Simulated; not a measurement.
# Be4OsPt2: a trial structure relaxed, part 3 of 3

Where does this trial cell of Be4OsPt2 go when cell and atoms are let free?

DFT PBE, scalar-relativistic, plane waves, PAW. Earlier steps stand in the parts before.

### 4 Spin check on a coarse mesh

input.yaml

```yaml
crystal:
  lattice:
    - [3.086432261, 0.0, 0.0]
    - [-1.5432161305, 2.6729287451, 0.0]
    - [0.0, 0.0, 11.6664363782]
  atoms:
    - { symbol: Be, position: [0.3333333333, 0.6666666667, 0.0] }
    - { symbol: Be, position: [0.6666666667, 0.3333333333, 0.0] }
    - { symbol: Be, position: [0.0, 0.0, 0.6826137694] }
    - { symbol: Be, position: [0.0, 0.0, 0.3173862306] }
    - { symbol: Os, position: [0.0, 0.0, 0.5], spin: 1.0 }
    - { symbol: Pt, position: [0.0, 0.0, 0.8739193991] }
    - { symbol: Pt, position: [0.0, 0.0, 0.1260806009] }
basis:
  ecutwfc: 420
kpoints:
  mp_grid: { grid: [6, 6, 2] }
hamiltonian:
  xc: pbe
scf:
  occupations: { method: gaussian, width: 0.1 }
  lower_state_search: "off"
output:
  forces: true
  stress: true
  eigenvalues: true
  populations: true
magnetization:
  spin_polarized: true
```

Started as:

```sh
$ dft run input.yaml --threads 1 --pin off --max-ram 2560MiB --backend cpu --events-out ev --progress --plain --runs-dir out
```

The log of the run, shortened:

```text
[...]
SCF converged after 16 iterations
Magnetization: 0.2181 μB (30.1090 up, 29.8910 down)
Absolute magnetization: 0.2486 μB (∫|ρ↑−ρ↓|, with the PAW one-centre terms)
Spin contamination: 0.0162 ħ² per cell (⟨S²⟩ above its minimum at these occupations)
[...]
Free energy (F): -36797.958860 eV
[...]
E sigma→0 (E₀):  -36797.953122 eV
Entropy (-TS):   -0.011476 eV (-1.639 meV/atom)
Fermi energy:    12.961424 eV
[...]
        0.000000       0.000000       0.129930
  P = ⅓ Tr σ = 0.0003 GPa (0.003 kbar)
--- Band table (eV; the first three rows and the last of 28) ---
[...]
--- Löwdin populations: 7 sites ---
  site symbol       q [e]    m [muB]
     0     Be      0.9885    -0.0010
     1     Be      0.9885    -0.0010
     2     Be      0.9536     0.0023
     3     Be      0.9536     0.0023
     4     Os     16.6057     0.2316
     5     Pt     18.4371    -0.0008
     6     Pt     18.4371    -0.0008
  spilling = 0.043933 (of n_electrons = 60.000000)
```

Run time: 5.2 s. Hardware: 1 thread of Intel Xeon Platinum 8488C (Sapphire Rapids), shared host; peak memory 0.45 GiB.

Site by site:

```csv
atom,moment in the atom's sphere (μB),Löwdin electrons
Be1,0.00,0.99
Be2,0.00,0.99
Be3,0.00,0.95
Be4,0.00,0.95
Os5,0.15,16.61
Pt6,0.00,18.44
Pt7,0.00,18.44
```

The Löwdin counts miss 2.64 of the 60 electrons, which the atomic orbitals do not span, so they are no charges.

The same cell is solved with trial moments on Os. The largest site moment that stays is 0.15 μB and the cell's total 0.22 μB. The workflow keeps spin only above 0.25 μB on a site, so the next run goes without spin.

### 5 Final relaxation

The end of the coarse run is made exact in the group found at a tolerance of 0.06 Å and reduced to its primitive cell.

input.yaml

```yaml
crystal:
  lattice:
    - [3.086432261, 0.0, 0.0]
    - [-1.5432161305, 2.6729287451, 0.0]
    - [0.0, 0.0, 11.6664363782]
  atoms:
    - { symbol: Be, position: [0.3333333333, 0.6666666667, 0.0] }
    - { symbol: Be, position: [0.6666666667, 0.3333333333, 0.0] }
    - { symbol: Be, position: [0.0, 0.0, 0.6826137694] }
    - { symbol: Be, position: [0.0, 0.0, 0.3173862306] }
    - { symbol: Os, position: [0.0, 0.0, 0.5] }
    - { symbol: Pt, position: [0.0, 0.0, 0.8739193991] }
    - { symbol: Pt, position: [0.0, 0.0, 0.1260806009] }
basis:
  ecutwfc: 420
kpoints:
  mp_grid: { grid: [12, 12, 4] }
hamiltonian:
  xc: pbe
scf:
  occupations: { method: gaussian, width: 0.1 }
output:
  forces: true
  stress: true
  eigenvalues: true
  write_density: true
  write_potential: true
  elf: true
  volumetric_format: npy
relax:
  adjacent_minimum: "off"
  f_tol: 0.01
  max_steps: 80
  cell: { stress_tol: 0.05 }
```

Started as:

```sh
$ dft run input.yaml --threads 1 --pin off --max-ram 2560MiB --backend cpu --events-out ev --progress --plain --runs-dir out
```

The log of the run:

```text
Warning: RAYON_NUM_THREADS=1 ignored (pool sized by the plan → 1); use --threads N
[... 10 set-up lines as earlier in the session ...]
Crystal: 7 atoms, lattice volume = 96.246 Å³
Basis set: ecut = 420 eV, 1875 PW (Γ), exchange–correlation on 48×48×160 points (8 copies of the dense FFT grid, shifted against one another)
Bands: 37, of which v1, the nominal top of the filled ones, is band 30 counted from 1 (29 counted from 0)
[... 1 set-up line as earlier in the session ...]
Space group: P6/mmm (ITA 191), of the structure as read, at distance tolerance 4.6e-5 Å
k-points: 57 of 576
[... 10 set-up lines as earlier in the session ...]
SCF iter   1: F=—  HF=-36798.085365 eV  |F-HF|=—  |Δ(HF+E_count)|=         —  Δρ=2.30e-2  dr2=3.02e0  ethr=1.77e-3  ⟨swp⟩=7.7  Hψ=9350  notcnv=0  defer=2
preconditioner: auto → Kerker (q_TF=auto, 2.522 Å⁻¹)  [metal: Δε(μ)=0.018 eV  Ē_g=6.475 eV  σ=0.100 eV  W_gap=0.10  n_scr=26 (ndim 8)  ℏωp=22.7 eV  f_vac=0.000  D(μ)=2.92/eV (n_scr^D=8)]
SCF iter   2: F=—  HF=-36797.977367 eV  |F-HF|=—  |Δ(HF+E_count)|=   1.08e-1  Δρ=1.18e-2  dr2=1.08e0  ethr=1.77e-3  ⟨swp⟩=1.0  Hψ=2565  notcnv=0  defer=4
SCF iter   3: F=—  HF=-36797.916136 eV  |F-HF|=—  |Δ(HF+E_count)|=   6.12e-2  Δρ=3.82e-3  dr2=2.57e-1  ethr=1.77e-3  ⟨swp⟩=1.2  Hψ=2019  notcnv=0  defer=4
SCF iter   4: F=—  HF=-36797.902522 eV  |F-HF|=—  |Δ(HF+E_count)|=   1.36e-2  Δρ=1.65e-3  dr2=4.48e-2  ethr=4.28e-4  ⟨swp⟩=1.2  Hψ=2580  notcnv=0  defer=84
SCF iter   5: F=—  HF=-36797.898665 eV  |F-HF|=—  |Δ(HF+E_count)|=   3.86e-3  Δρ=5.39e-4  dr2=3.47e-3  ethr=7.47e-5  ⟨swp⟩=1.1  Hψ=2031  notcnv=0  defer=84
SCF iter   6: F=—  HF=-36797.898380 eV  |F-HF|=—  |Δ(HF+E_count)|=   2.85e-4  Δρ=1.86e-4  dr2=6.51e-5  ethr=5.79e-6  ⟨swp⟩=1.5  Hψ=2076  notcnv=0  defer=84
SCF iter   7: F=—  HF=-36797.898322 eV  |F-HF|=—  |Δ(HF+E_count)|=   5.79e-5  Δρ=6.86e-5  dr2=1.69e-5  ethr=1.09e-7  ⟨swp⟩=2.0  Hψ=2569  notcnv=0  defer=84
SCF iter   8: F=—  HF=-36797.898322 eV  |F-HF|=—  |Δ(HF+E_count)|=   5.03e-7  Δρ=1.63e-5  dr2=3.85e-7  ethr=2.82e-8  ⟨swp⟩=1.1  Hψ=2032  notcnv=0  defer=84
SCF iter   9: F=-36797.898322 eV  HF=-36797.898322 eV  |F-HF|=5.19e-8  |Δ(HF+E_count)|=   2.73e-8  Δρ=4.81e-6  dr2=7.30e-8  ethr=1.67e-10  ⟨swp⟩=12.9  Hψ=14122  notcnv=0
SCF 1 converged in 9 iterations: F = -36797.898322 eV  dr2 = 7.30e-8
relax step   1: F+E_penalty+E_count = -36797.89832165 eV  Δ(F+E_penalty+E_count) = +0.000e0 eV  max|allowed force component| = 8.159e-2 eV/Å  Δτ_max = 0.0000 Å  P = +0.020 GPa  Ω = 96.246 Å³  (9 SCF iters, dr2 threshold 1.00e-7 eV, accepted)
Crystal: 7 atoms, lattice volume = 96.143 Å³
[... 2 set-up lines as earlier in the session ...]
iter 1 solved again at ethr=9.85e-6 eV; its pass at ethr=3.10e-3 eV (dr2=5.91e-3 eV) is discarded
SCF iter   1: F=—  HF=-36797.899909 eV  |F-HF|=—  |Δ(HF+E_count)|=         —  Δρ=1.26e-3  dr2=5.92e-3  ethr=9.85e-6  ⟨swp⟩=1.4  Hψ=7378  notcnv=0
preconditioner: auto → Kerker (q_TF=auto, 2.522 Å⁻¹)  [metal: Δε(μ)=0.002 eV  Ē_g=6.534 eV  σ=0.100 eV  W_gap=0.01  n_scr=26 (ndim 8)  ℏωp=22.7 eV  f_vac=0.000  D(μ)=3.82/eV (n_scr^D=38)]
SCF iter   2: F=—  HF=-36797.899670 eV  |F-HF|=—  |Δ(HF+E_count)|=   2.39e-4  Δρ=6.39e-4  dr2=2.16e-3  ethr=9.85e-6  ⟨swp⟩=1.0  Hψ=2109  notcnv=0
SCF iter   3: F=—  HF=-36797.899544 eV  |F-HF|=—  |Δ(HF+E_count)|=   1.26e-4  Δρ=9.06e-5  dr2=8.37e-5  ethr=3.60e-6  ⟨swp⟩=1.0  Hψ=2109  notcnv=0
SCF iter   4: F=—  HF=-36797.899454 eV  |F-HF|=—  |Δ(HF+E_count)|=   9.01e-5  Δρ=3.48e-5  dr2=1.28e-5  ethr=1.39e-7  ⟨swp⟩=1.0  Hψ=2109  notcnv=0
SCF iter   5: F=—  HF=-36797.899453 eV  |F-HF|=—  |Δ(HF+E_count)|=   1.12e-6  Δρ=1.42e-5  dr2=4.99e-7  ethr=2.14e-8  ⟨swp⟩=1.1  Hψ=2115  notcnv=0
SCF iter   6: F=-36797.899453 eV  HF=-36797.899453 eV  |F-HF|=1.01e-8  |Δ(HF+E_count)|=   4.99e-8  Δρ=3.96e-6  dr2=2.48e-8  ethr=6.93e-10  ⟨swp⟩=8.6  Hψ=12600  notcnv=0
SCF 2 converged in 6 iterations: F = -36797.899453 eV  dr2 = 2.48e-8
relax step   2: F+E_penalty+E_count = -36797.89945255 eV  Δ(F+E_penalty+E_count) = -1.131e-3 eV  max|allowed force component| = 2.846e-2 eV/Å  Δτ_max = 0.0064 Å  P = -0.065 GPa  Ω = 96.143 Å³  energy of the carried Pulay correction = +2.893e-5 eV  (6 SCF iters, dr2 threshold 4.16e-7 eV, accepted)
Crystal: 7 atoms, lattice volume = 96.030 Å³
Basis set: ecut = 420 eV, 1863 PW (Γ), exchange–correlation on 48×48×160 points (8 copies of the dense FFT grid, shifted against one another)
iter 1 solved again at ethr=3.28e-6 eV; its pass at ethr=3.10e-3 eV (dr2=1.97e-3 eV) is discarded
SCF iter   1: F=—  HF=-36797.899817 eV  |F-HF|=—  |Δ(HF+E_count)|=         —  Δρ=6.75e-4  dr2=1.99e-3  ethr=3.28e-6  ⟨swp⟩=1.0  Hψ=7219  notcnv=0
preconditioner: auto → Kerker (q_TF=auto, 2.523 Å⁻¹)  [metal: Δε(μ)=0.013 eV  Ē_g=6.538 eV  σ=0.100 eV  W_gap=0.07  n_scr=26 (ndim 8)  ℏωp=22.7 eV  f_vac=0.000  D(μ)=3.83/eV (n_scr^D=38)]
SCF iter   2: F=—  HF=-36797.899735 eV  |F-HF|=—  |Δ(HF+E_count)|=   8.19e-5  Δρ=3.34e-4  dr2=6.85e-4  ethr=3.28e-6  ⟨swp⟩=1.0  Hψ=2109  notcnv=0
SCF iter   3: F=—  HF=-36797.899693 eV  |F-HF|=—  |Δ(HF+E_count)|=   4.23e-5  Δρ=5.51e-5  dr2=2.85e-5  ethr=1.14e-6  ⟨swp⟩=1.0  Hψ=2109  notcnv=0
SCF iter   4: F=—  HF=-36797.899604 eV  |F-HF|=—  |Δ(HF+E_count)|=   8.92e-5  Δρ=1.95e-5  dr2=3.64e-6  ethr=4.75e-8  ⟨swp⟩=1.0  Hψ=2110  notcnv=0
SCF iter   5: F=—  HF=-36797.899604 eV  |F-HF|=—  |Δ(HF+E_count)|=   2.97e-7  Δρ=8.62e-6  dr2=1.86e-7  ethr=6.07e-9  ⟨swp⟩=1.1  Hψ=2117  notcnv=0
SCF iter   6: F=-36797.899604 eV  HF=-36797.899604 eV  |F-HF|=1.72e-9  |Δ(HF+E_count)|=   2.08e-8  Δρ=2.26e-6  dr2=6.58e-9  ethr=8.44e-11  ⟨swp⟩=8.0  Hψ=11877  notcnv=0
SCF 3 converged in 6 iterations: F = -36797.899604 eV  dr2 = 6.58e-9
relax step   3: F+E_penalty+E_count = -36797.89960355 eV  Δ(F+E_penalty+E_count) = -1.510e-4 eV  max|allowed force component| = 7.003e-4 eV/Å  Δτ_max = 0.0030 Å  P = +0.019 GPa  Ω = 96.030 Å³  energy of the carried Pulay correction = +6.050e-5 eV  (6 SCF iters, dr2 threshold 5.06e-8 eV, accepted)
Initial wavefunctions: pseudopotential atomic-orbital guess (no wavefunctions were taken with the density)
iter 1 solved again at ethr=7.15e-6 eV; its pass at ethr=3.10e-3 eV (dr2=4.29e-3 eV) is discarded
SCF iter   1: F=—  HF=-36797.899615 eV  |F-HF|=—  |Δ(HF+E_count)|=         —  Δρ=6.41e-6  dr2=2.63e-8  ethr=7.15e-6  ⟨swp⟩=2.2  Hψ=12617  notcnv=0
eigensolver tolerance schedule: the retry pair's looser diagonalisation over-reported the residual by 163258.37 of it (diagonalisation noise at an unbounded share of the residual, at the tolerance the schedule requests for it); recorded, not acted on — ethr = c·dr2/N_el stays at c = 1.0e-1
preconditioner: auto → Kerker (q_TF=auto, 2.523 Å⁻¹)  [metal: Δε(μ)=0.012 eV  Ē_g=6.540 eV  σ=0.100 eV  W_gap=0.07  n_scr=26 (ndim 8)  ℏωp=22.7 eV  f_vac=0.000  D(μ)=3.92/eV (n_scr^D=40)]
SCF iter   2: F=—  HF=-36797.899540 eV  |F-HF|=—  |Δ(HF+E_count)|=   7.53e-5  Δρ=5.49e-6  dr2=9.63e-9  ethr=4.38e-11  ⟨swp⟩=3.8  Hψ=6018  notcnv=0
SCF iter   3: F=—  HF=-36797.899540 eV  |F-HF|=—  |Δ(HF+E_count)|=  9.02e-10  Δρ=3.40e-6  dr2=4.65e-9  ethr=1.61e-11  ⟨swp⟩=1.0  Hψ=2109  notcnv=0
SCF iter   4: F=—  HF=-36797.899540 eV  |F-HF|=—  |Δ(HF+E_count)|=  2.69e-10  Δρ=5.85e-7  dr2=7.25e-10  ethr=7.76e-12  ⟨swp⟩=2.0  Hψ=3493  notcnv=0
SCF iter   5: F=—  HF=-36797.899540 eV  |F-HF|=—  |Δ(HF+E_count)|=  2.91e-11  Δρ=5.53e-7  dr2=2.43e-10  ethr=1.21e-12  ⟨swp⟩=1.0  Hψ=2109  notcnv=0
SCF iter   6: F=-36797.899540 eV  HF=-36797.899540 eV  |F-HF|=3.64e-11  |Δ(HF+E_count)|=  2.18e-11  Δρ=3.26e-7  dr2=6.19e-11  ethr=1.00e-12  ⟨swp⟩=4.6  Hψ=9042  notcnv=0
SCF 4 converged in 6 iterations: F = -36797.899540 eV  dr2 = 6.19e-11
relax step   4: F+E_penalty+E_count = -36797.89953981 eV  Δ(F+E_penalty+E_count) = +6.374e-5 eV  max|allowed force component| = 7.007e-4 eV/Å  Δτ_max = 0.0000 Å  P = +0.020 GPa  Ω = 96.030 Å³  stress off target by 3.53e-2 GPa  SCF on the basis re-selected at this cell (its energy is not comparable with the rows above)  (6 SCF iters)
basis re-selected at this cell: Δ(F+E_penalty+E_count) = +6.374e-5 eV, ΔP = +0.000 GPa vs the last step (what re-selecting the basis moved, of the pressure what is left beyond the Pulay correction that the steps carried, after the strain that the cell walked since its last selection, with what the two solves' SCF thresholds leave and, on support functions, any second-order correction that the steps lacked; it is no measure of the basis error at this ecutwfc). This SCF's stress stands 3.53e-2 GPa from its target on what of the cell is left free (relax.cell.stress_tol is 5.00e-2 GPa) and its largest allowed force component is 7.01e-4 eV/Å (relax.f_tol is 1.00e-2 eV/Å): within both
SCF converged after 6 iterations
Free energy (F): -36797.899540 eV
Harris-Foulkes:  -36797.899540 eV  (|F-HF|=3.64e-11)
Internal energy: -36797.879959 eV  (E = F + TS)
E sigma→0 (E₀):  -36797.889750 eV
Entropy (-TS):   -0.019580 eV (-2.797 meV/atom)
Fermi energy:    13.073204 eV
--- Per-component energies (eV) ---
  E_band       = -849.049582
  E_kinetic    = 1917.900915
  E_local      = -8060.185053  (includes V_loc(G=0)·N_el)
  E_nonlocal   = 415.867897
  E_hartree    = 3319.168245
  E_xc         = -866.055971
  E_vxc        = -968.275484  (∫ρ·V_xc dr)
  E_paw        = -28158.140567  (= ΣΔE_a)
  E_vpaw       = -792.695196  (= ΣTr[D̂ρ^β])
  E_aug_tail   = 0.000347  (compensation charges beyond the density's cutoff)
  E_ewald      = -5366.435771
  E_smearing   = -0.019580  (= −TS)
  E_closure    = -0.000000  (closes the sum)
  Σ components = -36797.899540   (vs F -36797.899540, Δ=0.00e0)
--- Forces (eV/Å), atoms counted from 1 ---
  atom   1  Be     0.00000000    -0.00000000     0.00000000
  atom   2  Be     0.00000000     0.00000000     0.00000000
  atom   3  Be     0.00000000    -0.00000000     0.00007718
  atom   4  Be     0.00000000     0.00000000    -0.00007718
  atom   5  Os    -0.00000000     0.00000000     0.00000000
  atom   6  Pt     0.00000000     0.00000000    -0.00070070
  atom   7  Pt     0.00000000     0.00000000     0.00070070
  max |Σ_I F_I| component: 3.70e-17 eV/Å
--- Stress (GPa, compression-positive) ---
        0.011745       0.000000       0.000000
        0.000000       0.011745       0.000000
        0.000000       0.000000       0.035342
  P = ⅓ Tr σ = 0.0196 GPa (0.196 kbar)
--- Band table (eV; the first three rows and the last of 57) ---
  k-point 0: bands = ["-86.3989", "-86.3966", "-72.3241", "-40.8573", "-40.7884", "-40.4968", "-40.4968", "-40.4904", "-40.4904", "-31.7164", "-31.6593", "-31.6593", "1.6787", "4.2400", "6.0432", "6.7823", "7.3816", "8.0292", "8.0292", "8.7729", "8.7729", "8.8023", "8.8265", "8.8265", "9.8376", "10.0044", "10.0044", "10.5656", "12.0999", "12.0999", "13.2001", "13.2001", "13.7904", "16.7204", "16.7204", "18.3557", "20.5917"]
  k-point 1: bands = ["-86.3989", "-86.3966", "-72.3241", "-40.8573", "-40.7884", "-40.4968", "-40.4968", "-40.4904", "-40.4904", "-31.7164", "-31.6593", "-31.6593", "1.6792", "4.2303", "6.0658", "6.7602", "7.5158", "8.0292", "8.0292", "8.5610", "8.7727", "8.7727", "8.8265", "8.8265", "9.6343", "10.0049", "10.0049", "11.1153", "12.0999", "12.0999", "13.1988", "13.1988", "13.4252", "16.7204", "16.7204", "18.7533", "20.7359"]
  k-point 2: bands = ["-86.3989", "-86.3966", "-72.3241", "-40.8573", "-40.7884", "-40.4968", "-40.4968", "-40.4904", "-40.4904", "-31.7164", "-31.6593", "-31.6593", "1.6797", "4.2207", "6.0883", "6.7407", "7.7348", "8.0292", "8.0292", "8.2346", "8.7725", "8.7725", "8.8265", "8.8265", "9.5554", "10.0054", "10.0054", "11.6718", "12.0999", "12.0999", "12.9412", "13.1975", "13.1975", "16.7204", "16.7204", "19.2770", "20.7955"]
  k-point 56: bands = ["-86.3940", "-86.3917", "-72.3129", "-40.8428", "-40.7737", "-40.5746", "-40.5746", "-40.5678", "-40.5678", "-31.7986", "-31.7986", "-31.6883", "5.0656", "5.2194", "5.2194", "7.8077", "7.8077", "8.5623", "8.5623", "8.7616", "8.7616", "9.3036", "9.8175", "10.3099", "10.7786", "10.7786", "11.4116", "11.4116", "13.4760", "13.5289", "13.5289", "13.7802", "14.5210", "14.5210", "16.1526", "16.5513", "16.8613"]
--- Relaxed structure (3 steps of the walk, 3 accepted, 1 SCFs on fresh bases) ---
  F+E_penalty+E_count = -36797.89953981 eV   max|allowed force component| = 7.007e-4 eV/Å   (the final SCF, on the basis selected at the relaxed cell)
  cell:  # Å, volume = 96.0304 Å³
    - [3.0829590487525795, 0.0, 0.0]
    - [-1.5414795243762898, 2.6699208550468416, 0.0]
    - [0.0, 0.0, 11.666557879945056]
  atoms:
    - { symbol: Be, position: [0.3333333333333333, 0.6666666666666667, 1.5931448434095026e-20] }
    - { symbol: Be, position: [0.6666666666666667, 0.33333333333333337, 1.5931448434095026e-20] }
    - { symbol: Be, position: [-5.778790143644629e-36, -5.854320219674355e-35, 0.6818121251099963] }
    - { symbol: Be, position: [2.572572559586476e-36, 1.275941586339282e-35, 0.31818787489000355] }
    - { symbol: Os, position: [-3.557095667139156e-35, -3.7527693715861265e-35, 0.5] }
    - { symbol: Pt, position: [1.0453388239917338e-35, 2.8521047224054543e-35, 0.8732903980748785] }
    - { symbol: Pt, position: [-4.027969813338694e-36, 1.1258308114758373e-35, 0.12670960192512143] }
```

It took 21 s on 1 thread of Intel Xeon Platinum 8488C (Sapphire Rapids), shared host; peak memory 0.55 GiB.

Relaxation path:

```
step  energy from step 1 (eV/cell)  largest force component (eV/Å)  pressure (GPa)  volume (Å³)
   1                        0.0000                          0.0816            0.02        96.25
   2                       -0.0011                          0.0285           -0.07        96.14
   3                       -0.0013                          0.0007            0.02        96.03
   4                       -0.0012                          0.0007            0.02        96.03
```

Step 1 is the start. Step 4 repeats the geometry before it on a plane-wave basis chosen anew for that cell, so its energy need not be comparable with the rows above.

|  | before | after | change |
| --- | --- | --- | --- |
| a (Å) | 3.086 | 3.083 | -0.1 % |
| b (Å) | 3.086 | 3.083 | -0.1 % |
| c (Å) | 11.666 | 11.667 | 0.0 % |
| volume (Å³/atom) | 13.75 | 13.72 | -0.2 % |
| shortest distance (Å) | 1.782 | 1.780 | -0.1 % |
| space group (0.01 Å) | P6/mmm | P6/mmm | same |

Forces and stress were held to the start's 24 operations: a distortion of lower symmetry was not tested.

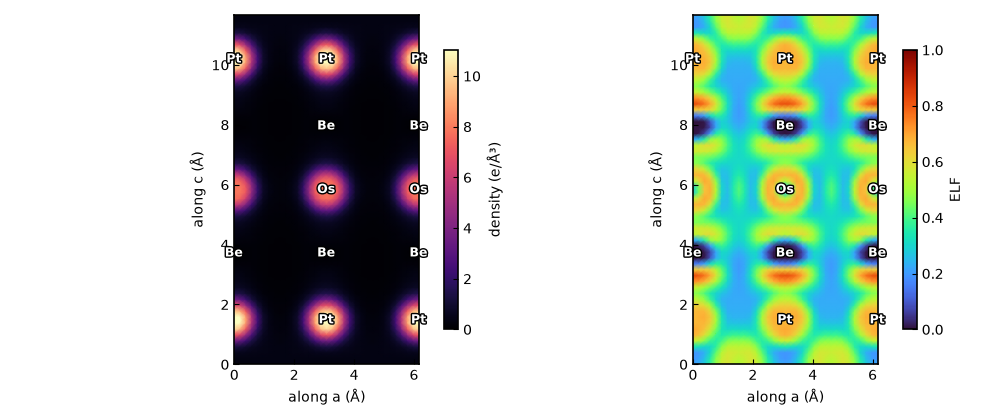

Density (left) and ELF (right) in a lattice plane of the grid's cell (edges 3.08 and 11.67 Å, at 0.000 of the third edge), which holds Be and Os and Pt. Only atoms in the plane are labelled. Both are smooth fields of the valence electrons: close to the nuclei they are not physical.

Maxima of ELF outside the ion cores: 0.82 on the Be–Pt line, 0.7 Å from Be; 0.60 beside Be, off the lines to its neighbours, 0.8 Å from Be; 0.58 between the atoms, 1.0 Å from Be.

### 6 Changing settings: eigensolver.kind davidson, mixing.algorithm anderson, mixing.beta 0.3, preconditioner local_kerker

input.yaml, as its differences from that of step 5:

```diff
@@ -21,10 +21,8 @@
   occupations: { method: gaussian, width: 0.1 }
+  eigensolver: { kind: davidson }
+  mixing: { algorithm: anderson, beta: 0.3, preconditioner: local_kerker }
 output:
   forces: true
+  eigenvalues: true
   stress: true
-  eigenvalues: true
-  write_density: true
-  write_potential: true
-  elf: true
-  volumetric_format: npy
 relax:
```

Started as:

```sh
$ dft run input.yaml --threads 1 --pin off --max-ram 2560MiB --backend cpu --events-out ev --progress --plain --runs-dir out
```

The log of the run, shortened:

```text
Warning: RAYON_NUM_THREADS=1 ignored (pool sized by the plan → 1); use --threads N
[...]
[... 5 set-up lines as earlier in the session ...]
[...]
Crystal: 7 atoms, lattice volume = 96.246 Å³
[...]
    - { symbol: Be, position: [0.6666666666666669, 0.3333333333333333, -2.1241931245460035e-20] }
    - { symbol: Be, position: [-6.009957905234578e-35, -1.8259903542317633e-34, 0.6818124271580015] }
    - { symbol: Be, position: [-7.842845822362971e-35, 9.542756402033282e-36, 0.3181875728419985] }
    - { symbol: Os, position: [-8.307492787251998e-36, 6.658485085014238e-35, 0.5] }
    - { symbol: Pt, position: [1.678024019009225e-35, 3.3560480380184483e-35, 0.873291441511598] }
    - { symbol: Pt, position: [6.540264552106871e-35, 2.680549551132946e-35, 0.12670855848840207] }
```

Run time: 27 s. Hardware: 1 thread of Intel Xeon Platinum 8488C (Sapphire Rapids), shared host; peak memory 0.52 GiB.

```csv
run,ending,energy change,pressure (GPa),gap (eV),force (eV/Å),cycles,time
step 5,converged,0,0.0,0.00,0.00,-,21 s
variant,converged,0.0 meV/atom,0.0,0.00,0.00,-,27 s
```

Same state: the changed solver and mixing leaves the energy within 0.5 meV/atom.

### 7 Summary of results

The summary covers parts 1 to 3. Changes of volume or cell count from the first structure of part 1.

| quantity | value |
| --- | --- |
| symmetry at the end (tolerance 0.05 Å) | space group P6/mmm (No. 191) |
| conventional cell | a = 3.083 Å, b = 3.083 Å, c = 11.667 Å, α = 90.00°, β = 90.00°, γ = 120.00° |
| volume | 13.72 Å³/atom |
| energy over the elements | +0.54 eV/atom |
| gap on the mesh | none (metal) |

**Reading.** The space group P6/mmm (No. 191) is kept, and the volume per atom grows by 8.0 % from the first guess. With a positive formation energy it can't be a ground state. No finished test with a distortion of lower symmetry is shown, so the end may be a saddle point. The runs treat Os, Pt without spin-orbit coupling. Where forces pass 15 eV/Å atoms stand far too close, the PAW spheres overlap strongly and those numbers are rough. Other magnetic orders were not searched.
